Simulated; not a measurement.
**MoSi2P4 bilayer (AA') in a perpendicular field**

Aim: how the MoSi2P4 bilayer (AA') screens a field along its normal, and what the field does to its bands. A positive field points along +c.

Calculated with an electronic-structure code; plane-wave DFT, PBE-D3(BJ), built-in PAW, in the first sound run; inputs show where later runs differ.

## 1. Set-up

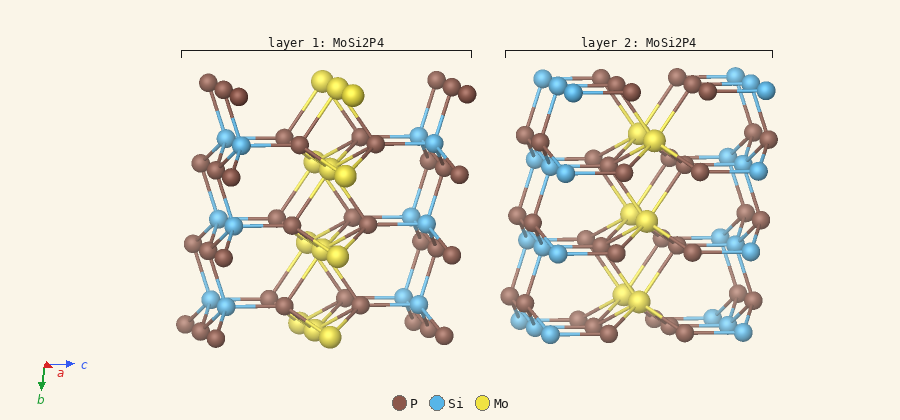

Start, viewed from the side, with the c axis across the page; phosphorus brown, silicon blue, molybdenum yellow. 2×3×1 cells are drawn. Bonds to atoms that aren't drawn are left out. Some periodic images of atoms are drawn too.

The cell holds 14 atoms: 8 P, 4 Si and 2 Mo. Its edges and angles: a = 3.480 Å, b = 3.480 Å, c = 70.427 Å, α = 90.0°, β = 90.0°, γ = 120.0°. Regions: layer 1: MoSi2P4, 7 atoms (4 P, 2 Si and 1 Mo); layer 2: MoSi2P4, 7 atoms (4 P, 2 Si and 1 Mo). Vacuum lies along c.

Structure file:

```cif
data_structure
_symmetry_space_group_name_H-M 'P 1'
_symmetry_Int_Tables_number 1
_cell_length_a 3.4800
_cell_length_b 3.4800
_cell_length_c 70.4274
_cell_angle_alpha 90.000
_cell_angle_beta 90.000
_cell_angle_gamma 120.000
_cell_volume 738.64
loop_
_atom_site_label
_atom_site_type_symbol
_atom_site_fract_x
_atom_site_fract_y
_atom_site_fract_z
_atom_site_occupancy
P1 P 0.00000 0.00000 0.35994 1
Si2 Si 0.33333 0.66667 0.36910 1
P3 P 0.33333 0.66667 0.39906 1
Mo4 Mo 0.00000 0.00000 0.41861 1
P5 P 0.33333 0.66667 0.43817 1
Si6 Si 0.33333 0.66667 0.46813 1
P7 P 0.00000 0.00000 0.47728 1
P8 P 0.33333 0.66667 0.52272 1
Si9 Si 0.00000 0.00000 0.53187 1
P10 P 0.00000 0.00000 0.56183 1
Mo11 Mo 0.33333 0.66667 0.58139 1
P12 P 0.00000 0.00000 0.60094 1
Si13 Si 0.00000 0.00000 0.63090 1
P14 P 0.33333 0.66667 0.64006 1
```

## 2. Relaxation

The starting cell is a guess, so the in-plane lattice and the atoms are relaxed first, with the slab cut off from its images along the normal.

The input, input.yaml:

```yaml
crystal:
  lattice:
    - [3.48, 0.0, 0.0]
    - [-1.74, 3.0137684052, 0.0]
    - [0.0, 0.0, 70.4274456885]
  atoms:
    - { symbol: P, position: [0.0, 0.0, 0.3599449015] }
    - { symbol: Si, position: [0.3333333333, 0.6666666667, 0.3690952794] }
    - { symbol: P, position: [0.3333333333, 0.6666666667, 0.3990551903] }
    - { symbol: Mo, position: [0.0, 0.0, 0.4186132428] }
    - { symbol: P, position: [0.3333333333, 0.6666666667, 0.4381712953] }
    - { symbol: Si, position: [0.3333333333, 0.6666666667, 0.4681312063] }
    - { symbol: P, position: [0.0, 0.0, 0.4772815841] }
    - { symbol: P, position: [0.3333333333, 0.6666666667, 0.5227184159] }
    - { symbol: Si, position: [0.0, 0.0, 0.5318687937] }
    - { symbol: P, position: [0.0, 0.0, 0.5618287047] }
    - { symbol: Mo, position: [0.3333333333, 0.6666666667, 0.5813867572] }
    - { symbol: P, position: [0.0, 0.0, 0.6009448097] }
    - { symbol: Si, position: [0.0, 0.0, 0.6309047206] }
    - { symbol: P, position: [0.3333333333, 0.6666666667, 0.6400550985] }
  periodic: [true, true, false]
kpoints:
  mp_grid: { grid: [12, 12, 1] }
hamiltonian:
  xc: pbe
  dispersion: d3bj
scf:
  occupations: { method: fermi_dirac, width: 0.05 }
  convergence: { dr2_threshold: 1.0e-09 }
relax:
  f_tol: 0.004
  max_steps: 90
  cell: {}
output:
  write_potential: true
  write_density: true
  volumetric_format: npy
```

Run with:

```bash
> dft run input.yaml --threads 4 --pin off --max-ram 12288MiB --backend cpu --events-out ev --progress --plain --runs-dir out
```

Numbers of over 12 decimals in the logs are rounded to 6 here.

What it wrote:

```text
Warning: relax.cell: scf.convergence.dr2_threshold = 1e-9 eV is looser than the 1.58421035283e-10 eV advised for a relaxation that steers and ends on the stress (1e-10 eV for each atom of the cell: 14, times the square of relax.cell.stress_2d_tol = 0.05 N/m over 29.7 Å (the atoms' height at the walk's start and 5 Å past either face), 1.682e-2 GPa, over a crystal's default 0.05). What an SCF threshold leaves in a stress goes as its square root, and in the free energy as the threshold itself, and one threshold admits the most on a small cell: [figures from the program's tests cut] Set scf.convergence.dr2_threshold to 1.58421035283e-10 eV or tighter. [rest of the remark cut]
Engine: dft, x86_64-unknown-linux-gnu
Pseudopotentials: kind: paw
Pseudopotential: P, paw, valence charge 5, recommended cutoff 420 eV (normal), P.paw
Pseudopotential: Si, paw, valence charge 4, recommended cutoff 420 eV (normal), Si.paw
Pseudopotential: Mo, paw, valence charge 14, recommended cutoff 420 eV (normal), Mo.paw
Functional definition: PBE
  parameter kappa = 0.804
  parameter beta = 0.066725
  exchange = pbe_x(kappa = kappa, mu = beta*pi^2/3)
  correlation = pbe_c(beta = beta)
Crystal: 14 atoms, lattice volume = 738.637 Å³
Basis set: ecut = 420 eV, 14401 PW (Γ), exchange–correlation on 48×48×960 points (8 copies of the dense FFT grid, shifted against one another)
Bands: 56, of which v1, the nominal top of the filled ones, is band 42 counted from 1 (41 counted from 0)
Symmetry: 12 space group operations
Space group: P-3m1 (ITA 164), of the structure as read, at distance tolerance 9.0e-5 Å
k-points: 19 of 144
Non-local potential: P, projectors of the file, l = 0: 2, l = 1: 2, l = 2: 2
Non-local potential: Si, projectors of the file, l = 0: 2, l = 1: 2, l = 2: 2
Non-local potential: Mo, projectors of the file, l = 0: 3, l = 1: 2, l = 2: 2, l = 3: 1
PAW form: soft (Blöchl's): semilocal exchange-correlation on the pseudo side does not see the compensation charge
PAW one-centre angular grid: P, 110 points (default); XC on 64 Gauss nodes
PAW one-centre angular grid: Si, 110 points (default); XC on 64 Gauss nodes
PAW one-centre angular grid: Mo, 590 points (default); XC on 64 Gauss nodes
Initial density: superposition of atomic densities (neutral atoms: chi_scale 0, normalization atom), corrected by the library's trained network
Initial wavefunctions: pseudopotential atomic-orbital guess
Functional: x = pbe(κ = 0.804, μ = 0.219515), c = pbe(β = 0.066725)
SCF iter   1: F=—  HF=-18507.147546 eV  |F-HF|=—  |Δ(HF+E_count)|=         —  Δρ=5.12e-3  dr2=1.96e0  ethr=1.77e-3  ⟨swp⟩=15.1  Hψ=8565  notcnv=0  defer=19
preconditioner: auto → LDOS  [metal: Δε(μ)=0.034 eV  Ē_g=8.233 eV  σ=0.050 eV  W_gap=0.17  n_scr=42 (ndim 8)  ℏωp=11.3 eV  f_vac=0.662  D(μ)=0.75/eV (n_scr^D=8)  β→1.0]
SCF iter   2: F=—  HF=-18515.512713 eV  |F-HF|=—  |Δ(HF+E_count)|=    8.37e0  Δρ=4.08e-2  dr2=3.73e2  ethr=1.77e-3  ⟨swp⟩=9.2  Hψ=3241  notcnv=0  defer=99  recentre
SCF iter   3: F=—  HF=-18507.074657 eV  |F-HF|=—  |Δ(HF+E_count)|=    8.44e0  Δρ=3.82e-3  dr2=1.21e0  ethr=1.77e-3  ⟨swp⟩=7.5  Hψ=3557  notcnv=0  defer=69
SCF iter   4: F=—  HF=-18506.972382 eV  |F-HF|=—  |Δ(HF+E_count)|=   1.02e-1  Δρ=2.41e-3  dr2=3.65e-1  ethr=1.44e-3  ⟨swp⟩=3.0  Hψ=1558  notcnv=0  defer=63
SCF iter   5: F=—  HF=-18506.940073 eV  |F-HF|=—  |Δ(HF+E_count)|=   3.23e-2  Δρ=8.25e-4  dr2=2.62e-2  ethr=4.35e-4  ⟨swp⟩=4.4  Hψ=1917  notcnv=0  defer=83
SCF iter   6: F=—  HF=-18506.937536 eV  |F-HF|=—  |Δ(HF+E_count)|=   2.54e-3  Δρ=4.67e-4  dr2=1.95e-3  ethr=3.12e-5  ⟨swp⟩=3.3  Hψ=2079  notcnv=0  defer=81
SCF iter   7: F=—  HF=-18506.938029 eV  |F-HF|=—  |Δ(HF+E_count)|=   4.94e-4  Δρ=4.40e-4  dr2=3.51e-3  ethr=2.33e-6  ⟨swp⟩=3.2  Hψ=2353  notcnv=0  defer=81
SCF iter   8: F=—  HF=-18506.937425 eV  |F-HF|=—  |Δ(HF+E_count)|=   6.04e-4  Δρ=1.21e-4  dr2=4.40e-4  ethr=2.33e-6  ⟨swp⟩=2.7  Hψ=1685  notcnv=0  defer=81
SCF iter   9: F=—  HF=-18506.937369 eV  |F-HF|=—  |Δ(HF+E_count)|=   5.59e-5  Δρ=2.98e-5  dr2=2.86e-5  ethr=5.24e-7  ⟨swp⟩=3.1  Hψ=1860  notcnv=0  defer=83
SCF iter  10: F=—  HF=-18506.937415 eV  |F-HF|=—  |Δ(HF+E_count)|=   4.61e-5  Δρ=8.83e-6  dr2=3.93e-6  ethr=3.40e-8  ⟨swp⟩=3.3  Hψ=2235  notcnv=0  defer=83
SCF iter  11: F=—  HF=-18506.937538 eV  |F-HF|=—  |Δ(HF+E_count)|=   1.22e-4  Δρ=2.57e-6  dr2=1.34e-7  ethr=4.68e-9  ⟨swp⟩=3.1  Hψ=1940  notcnv=0  defer=83
SCF iter  12: F=—  HF=-18506.937538 eV  |F-HF|=—  |Δ(HF+E_count)|=   8.43e-9  Δρ=9.37e-7  dr2=1.07e-8  ethr=1.59e-10  ⟨swp⟩=3.4  Hψ=2296  notcnv=0  defer=83
SCF iter  13: F=—  HF=-18506.937538 eV  |F-HF|=—  |Δ(HF+E_count)|=   7.13e-9  Δρ=3.51e-7  dr2=2.15e-9  ethr=1.27e-11  ⟨swp⟩=3.4  Hψ=2372  notcnv=0  defer=83
SCF iter  14: F=-18506.937538 eV  HF=-18506.937538 eV  |F-HF|=1.75e-9  |Δ(HF+E_count)|=   4.70e-9  Δρ=1.22e-7  dr2=3.51e-10  ethr=1.19e-12  ⟨swp⟩=12.3  Hψ=8461  notcnv=0
SCF 1 converged in 14 iterations: F = -18506.937538 eV  dr2 = 3.51e-10
  greatest PAW one-centre occupation: 0.998 electrons in one spin orbital (limit 2), on the Mo atom at site 10 (counted from 0), in its partial waves of l = 0
relax step   1: F+E_penalty+E_count = -18506.93753767 eV  Δ(F+E_penalty+E_count) = +0.000e0 eV  max|allowed force component| = 3.475e0 eV/Å  Δτ_max = 0.0000 Å  P = +17.914 N/m  Ω = 738.637 Å³  fix = [c, alpha, beta]  reactions: c +0.000 N/m  (14 SCF iters, accepted)
Crystal: 14 atoms, lattice volume = 740.397 Å³
Basis set: ecut = 420 eV, 14461 PW (Γ), exchange–correlation on 48×48×960 points (8 copies of the dense FFT grid, shifted against one another)
Initial density: handed on by an earlier stage of this run
Initial wavefunctions: those handed on with the density
iter 1 solved again at ethr=4.49e-4 eV; its pass at ethr=3.10e-3 eV (dr2=3.78e-1 eV) is discarded
SCF iter   1: F=—  HF=-18509.247413 eV  |F-HF|=—  |Δ(HF+E_count)|=         —  Δρ=5.20e-3  dr2=3.56e-1  ethr=4.49e-4  ⟨swp⟩=3.2  Hψ=8394  notcnv=0
preconditioner: auto → LDOS  [insulator: Δε(μ)=0.135 eV  Ē_g=8.165 eV  σ=0.050 eV  W_gap=0.51  n_scr=42 (ndim 8)  ℏωp=11.3 eV  f_vac=0.657  D(μ)=0.89/eV (n_scr^D=10)  ε∞_Penn≈2.9  β→1.0]
SCF iter   2: F=—  HF=-18509.692582 eV  |F-HF|=—  |Δ(HF+E_count)|=   4.45e-1  Δρ=6.88e-3  dr2=3.12e0  ethr=4.24e-4  ⟨swp⟩=6.8  Hψ=3842  notcnv=0  defer=52  recentre
SCF iter   3: F=—  HF=-18509.213462 eV  |F-HF|=—  |Δ(HF+E_count)|=   4.79e-1  Δρ=2.64e-3  dr2=2.45e-1  ethr=4.24e-4  ⟨swp⟩=6.6  Hψ=3487  notcnv=0  defer=75
SCF iter   4: F=—  HF=-18509.184360 eV  |F-HF|=—  |Δ(HF+E_count)|=   2.91e-2  Δρ=1.22e-3  dr2=1.73e-2  ethr=2.92e-4  ⟨swp⟩=4.3  Hψ=1903  notcnv=0  defer=75
[...]
relax step   6: F+E_penalty+E_count = -18510.49791880 eV  Δ(F+E_penalty+E_count) = -7.711e-2 eV  max|allowed force component| = 5.357e-2 eV/Å  Δτ_max = 0.1844 Å  P = -0.026 N/m  Ω = 711.227 Å³  energy of the carried Pulay correction = +1.577e-3 eV  fix = [c, alpha, beta]  reactions: c -0.000 N/m  (14 SCF iters, accepted)
relax step   7: F+E_penalty+E_count = -18510.50868550 eV  Δ(F+E_penalty+E_count) = -1.077e-2 eV  max|allowed force component| = 1.048e-1 eV/Å  Δτ_max = 0.1106 Å  P = +0.172 N/m  Ω = 710.204 Å³  energy of the carried Pulay correction = +1.637e-3 eV  fix = [c, alpha, beta]  reactions: c +0.000 N/m  (13 SCF iters, accepted)
relax step   8: F+E_penalty+E_count = -18510.50856868 eV  Δ(F+E_penalty+E_count) = +1.168e-4 eV  max|allowed force component| = 9.386e-2 eV/Å  Δτ_max = 0.0178 Å  P = -0.197 N/m  Ω = 711.041 Å³  energy of the carried Pulay correction = +1.588e-3 eV  fix = [c, alpha, beta]  (11 SCF iters, rejected (line search))
relax step   9: F+E_penalty+E_count = -18510.51008321 eV  Δ(F+E_penalty+E_count) = -1.398e-3 eV  max|allowed force component| = 3.206e-3 eV/Å  Δτ_max = 0.0085 Å  P = +0.016 N/m  Ω = 710.410 Å³  energy of the carried Pulay correction = +1.625e-3 eV  fix = [c, alpha, beta]  reactions: c +0.000 N/m  (10 SCF iters, accepted)
relax step  10: F+E_penalty+E_count = -18510.51013363 eV  Δ(F+E_penalty+E_count) = -5.042e-5 eV  max|allowed force component| = 1.752e-3 eV/Å  Δτ_max = 0.0064 Å  P = -0.007 N/m  Ω = 710.465 Å³  energy of the carried Pulay correction = +1.622e-3 eV  fix = [c, alpha, beta]  reactions: c -0.000 N/m  (9 SCF iters, accepted)
Initial wavefunctions: pseudopotential atomic-orbital guess (no wavefunctions were taken with the density)
iter 1 solved again at ethr=1.54e-7 eV; its pass at ethr=3.10e-3 eV (dr2=1.30e-4 eV) is discarded
SCF iter   1: F=—  HF=-18510.509224 eV  |F-HF|=—  |Δ(HF+E_count)|=         —  Δρ=2.42e-5  dr2=5.32e-7  ethr=1.54e-7  ⟨swp⟩=6.7  Hψ=14330  notcnv=0
SCF iter   2: F=—  HF=-18510.508944 eV  |F-HF|=—  |Δ(HF+E_count)|=   2.80e-4  Δρ=1.21e-5  dr2=1.34e-7  ethr=6.33e-10  ⟨swp⟩=3.6  Hψ=2805  notcnv=0
SCF iter   3: F=—  HF=-18510.508944 eV  |F-HF|=—  |Δ(HF+E_count)|=   4.69e-7  Δρ=2.80e-6  dr2=1.70e-7  ethr=1.60e-10  ⟨swp⟩=3.1  Hψ=2187  notcnv=0
SCF iter   4: F=—  HF=-18510.508944 eV  |F-HF|=—  |Δ(HF+E_count)|=   1.24e-8  Δρ=8.62e-7  dr2=1.61e-8  ethr=1.60e-10  ⟨swp⟩=2.8  Hψ=1785  notcnv=0
SCF iter   5: F=—  HF=-18510.508944 eV  |F-HF|=—  |Δ(HF+E_count)|=  8.95e-10  Δρ=4.89e-7  dr2=1.40e-9  ethr=1.91e-11  ⟨swp⟩=3.2  Hψ=2038  notcnv=0
SCF iter   6: F=-18510.508944 eV  HF=-18510.508944 eV  |F-HF|=7.68e-10  |Δ(HF+E_count)|=  5.06e-10  Δρ=2.04e-7  dr2=6.30e-10  ethr=1.19e-12  ⟨swp⟩=16.9  Hψ=9026  notcnv=0
SCF 11 converged in 6 iterations: F = -18510.508944 eV  dr2 = 6.30e-10
relax step  11: F+E_penalty+E_count = -18510.50894420 eV  Δ(F+E_penalty+E_count) = +1.189e-3 eV  max|allowed force component| = 1.816e-3 eV/Å  Δτ_max = 0.0000 Å  P = -0.033 N/m  Ω = 710.465 Å³  fix = [c, alpha, beta]  reactions: c -0.000 N/m  stress off target by 3.33e-2 N/m on what of the cell is left free  SCF on the basis re-selected at this cell (its energy is not comparable with the rows above)  (6 SCF iters)
basis re-selected at this cell: Δ(F+E_penalty+E_count) = +1.189e-3 eV, ΔP = -0.026 N/m vs the last step (what re-selecting the basis moved, of the pressure what is left beyond the Pulay correction that the steps carried, after the strain that the cell walked since its last selection, with what the two solves' SCF thresholds leave and, on support functions, any second-order correction that the steps lacked; it is no m [...]
SCF converged after 6 iterations
Free energy (F): -18510.508944 eV
Harris-Foulkes:  -18510.508944 eV  (|F-HF|=7.68e-10)
Internal energy: -18510.508934 eV  (E = F + TS)
E sigma→0 (E₀):  -18510.508939 eV
Entropy (-TS):   -0.000010 eV (-0.001 meV/atom)
Fermi energy:    -4.866282 eV
--- Per-component energies (eV) ---
  E_band       = -1463.035545
  E_kinetic    = 1621.335863
  E_local      = -617446.173275  (includes V_loc(G=0)·N_el)
  E_nonlocal   = 660.549664
  E_hartree    = 307599.552081
  E_xc         = -1086.058810
  E_vxc        = -1139.525104  (∫ρ·V_xc dr)
  E_paw        = -13008.934965  (= ΣΔE_a)
  E_vpaw       = -358.314032  (= ΣTr[D̂ρ^β])
  E_aug_tail   = 0.000151  (compensation charges beyond the density's cutoff)
  E_ewald      = 303154.624621
  E_disp       = -5.404264  (pairwise vdW)
  E_smearing   = -0.000010  (= −TS)
  E_closure    = -0.000000  (closes the sum)
  Σ components = -18510.508944   (vs F -18510.508944, Δ=0.00e0)
--- Forces (eV/Å), atoms counted from 1 ---
  atom   1  P      0.00000000    -0.00000000    -0.00151337
  atom   2  Si    -0.00000000     0.00000000    -0.00011823
  atom   3  P      0.00000000    -0.00000000    -0.00047689
  atom   4  Mo     0.00000000    -0.00000000    -0.00158429
  atom   5  P      0.00000000    -0.00000000     0.00145257
  atom   6  Si     0.00000000     0.00000000    -0.00074775
  atom   7  P      0.00000000    -0.00000000     0.00181585
  atom   8  P      0.00000000     0.00000000    -0.00181585
  atom   9  Si     0.00000000    -0.00000000     0.00074775
  atom  10  P     -0.00000000     0.00000000    -0.00145257
  atom  11  Mo    -0.00000000     0.00000000     0.00158429
  atom  12  P      0.00000000     0.00000000     0.00047689
  atom  13  Si     0.00000000    -0.00000000     0.00011823
  atom  14  P      0.00000000     0.00000000     0.00151337
  max |Σ_I F_I| component: 5.55e-17 eV/Å
--- 2D stress c σ (N/m, compression-positive) ---
       -0.033255       0.000000       0.000000
       -0.000000      -0.033255       0.000000
        0.000000       0.000000      -0.000000
  P = ½ c Tr σ = -0.0333 N/m
--- Band table (eV; the first three rows and the last of 19) ---
  k-point 0: bands = [... 38 lower, -5.9789, -5.9789, -5.7545, -5.2767, -2.6242, -2.6242, -2.6161, -2.6161, ... 10 higher]
  k-point 1: bands = [... 38 lower, -6.1706, -6.0655, -5.7211, -5.3504, -2.8709, -2.8191, -2.6641, -2.5604, ... 10 higher]
  k-point 2: bands = [... 38 lower, -6.4168, -6.1571, -5.8546, -5.6653, -3.3221, -3.1886, -3.1868, -2.9385, ... 10 higher]
  k-point 18: bands = [... 38 lower, -6.2636, -6.2636, -5.4413, -5.4140, -4.4273, -4.4273, -4.0714, -3.7990, ... 10 higher]
  the weakly bound empty levels are not read free of the cell's end (no_gap_told)
--- Relaxed structure (10 steps of the walk, 9 accepted, 1 SCFs on fresh bases) ---
  F+E_penalty+E_count = -18510.50894420 eV   max|allowed force component| = 1.816e-3 eV/Å   (the final SCF, on the basis selected at the relaxed cell)
  cell:  # Å, volume = 710.4655 Å³
    - [3.412991, 0, 0]
    - [-1.706496, 2.955737, 0]
    - [0, 0, 70.4274456885]
  atoms:
    - { symbol: P, position: [2.069252597248342e-17, -5.088522196306342e-17, 0.344669] }
    - { symbol: Si, position: [0.333333, 0.666667, 0.359511] }
    - { symbol: P, position: [0.333333, 0.666667, 0.391258] }
    - { symbol: Mo, position: [1.4501151485154432e-17, -5.088522196306342e-17, 0.411604] }
    - { symbol: P, position: [0.333333, 0.666667, 0.431957] }
    - { symbol: Si, position: [0.333333, 0.666667, 0.463665] }
    - { symbol: P, position: [8.350452605974142e-18, -5.088522196306342e-17, 0.478485] }
    - { symbol: P, position: [0.333333, 0.666667, 0.521515] }
    - { symbol: Si, position: [5.906985913349924e-18, -5.08852219630634e-17, 0.536335] }
    - { symbol: P, position: [4.597839149088147e-18, -5.0885221963063393e-17, 0.568043] }
    - { symbol: Mo, position: [0.333333, 0.666667, 0.588396] }
    - { symbol: P, position: [3.4122751964111735e-18, -5.08852219630634e-17, 0.608742] }
    - { symbol: Si, position: [2.073366488343115e-18, -5.0885221963063393e-17, 0.640489] }
    - { symbol: P, position: [0.333333, 0.666667, 0.655331] }
```

The job ended after 2.6 min (4 threads of Intel Xeon Platinum 8375C at 2.90GHz (Ice Lake), shared host; peak memory 1.9 GiB; 10 min of CPU time).

Relaxation path:

| step | energy less that of the first step (eV) | largest force component (eV/Å) | volume (Å³) |
| --- | --- | --- | --- |
| 1 | 0.0000 | 3.4748 | 738.64 |
| 2 | -2.2461 | 1.9692 | 740.40 |
| 3 | -3.0199 | 0.6109 | 731.81 |
| 4 | -3.3147 | 0.2391 | 722.84 |
| 5 | -3.4833 | 0.1720 | 715.81 |
| 6 | -3.5604 | 0.0536 | 711.23 |
| 7 | -3.5711 | 0.1048 | 710.20 |
| 8 | -3.5710 | 0.0939 | 711.04 |
| 9 | -3.5725 | 0.0032 | 710.41 |
| 10 | -3.5726 | 0.0018 | 710.47 |
| 11* | -3.5714 | 0.0018 | 710.47 |

Relaxation steps marked * repeat the geometry before them on a plane-wave basis chosen anew for their cell, so energy and pressure can jump there. Relaxation step 8 was tried and not accepted.

Forces are held to the 12 operations that the run works with; a distortion that breaks them can't arise in this run.

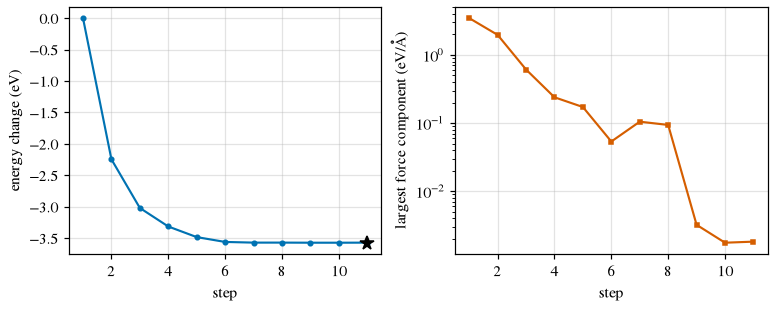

Energy and largest force along the relaxation. Stars mark steps on a basis chosen anew.

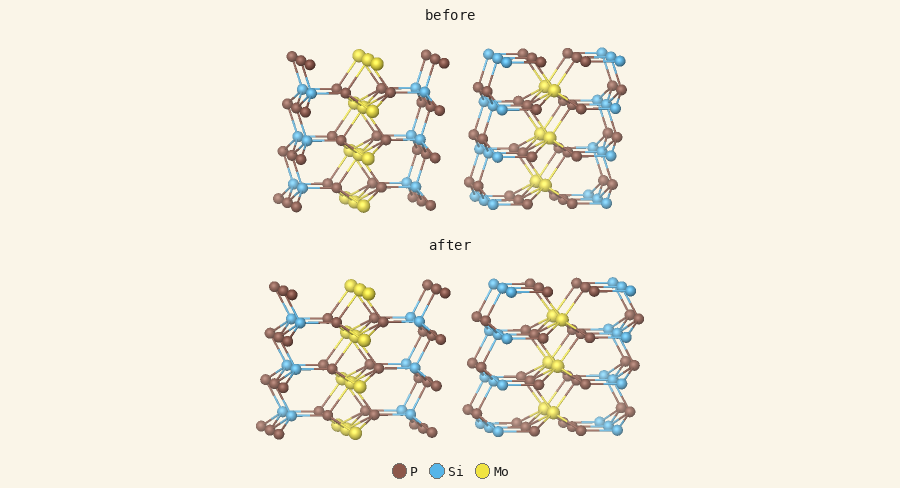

Before and after, at one scale. Bonds to atoms that aren't drawn are left out.

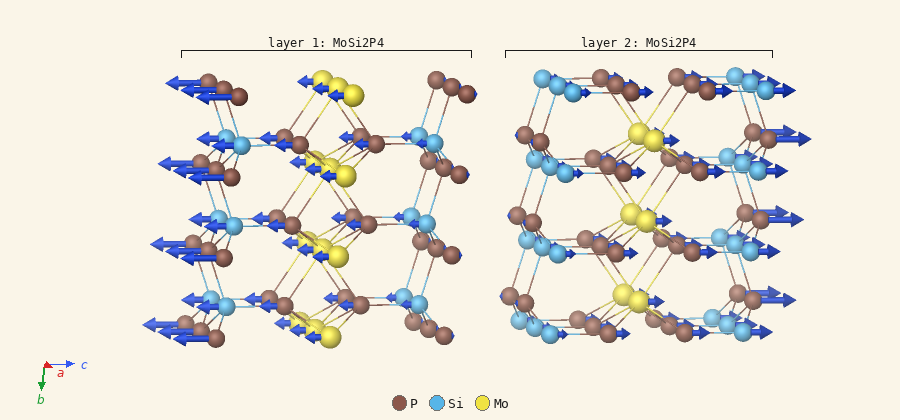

Displacements in the relaxation, exaggerated, measured against the changing cell; the longest in the cell stands for 1.08 Å. Bonds to atoms that aren't drawn are left out. 2×3×1 cells are drawn. Some periodic images of atoms are drawn too.

| cell as run | before | after | change |
| --- | --- | --- | --- |
| a (Å) | 3.480 | 3.413 | -1.9 % |
| b (Å) | 3.480 | 3.413 | -1.9 % |

The atoms that moved most (Å, along periodic axes as changes of fractional coordinates times the final cell, across vacuum about the mean position):

| atom | dx | dy | dz | length |
| --- | --- | --- | --- | --- |
| P1 | 0.000 | 0.000 | -1.076 | 1.076 |
| P14 | 0.000 | 0.000 | 1.076 | 1.076 |
| Si13 | 0.000 | 0.000 | 0.675 | 0.675 |
| Si2 | 0.000 | 0.000 | -0.675 | 0.675 |
| P12 | 0.000 | 0.000 | 0.549 | 0.549 |
| P3 | 0.000 | 0.000 | -0.549 | 0.549 |
| Mo11 | 0.000 | 0.000 | 0.494 | 0.494 |
| Mo4 | 0.000 | 0.000 | -0.494 | 0.494 |

The lattice constant a goes from 3.480 to 3.413 Å.

[end of part 1 of 4]

[Logs are printed without paths, hosts, clocks, repeated set-up lines and the standing remarks that a program may print on its own settings, such as how far it seeks lower states.]

[Hosts, paths, dates, database ids (printed as entryN), source tags and the programs' standing remarks are cut or masked in the printed files.]

[Maps of the electrostatic potential energy from the program leave out the sawtooth potential of an applied field or a dipole correction, so their vacuum need not be flat; planar profiles and work functions include it.]
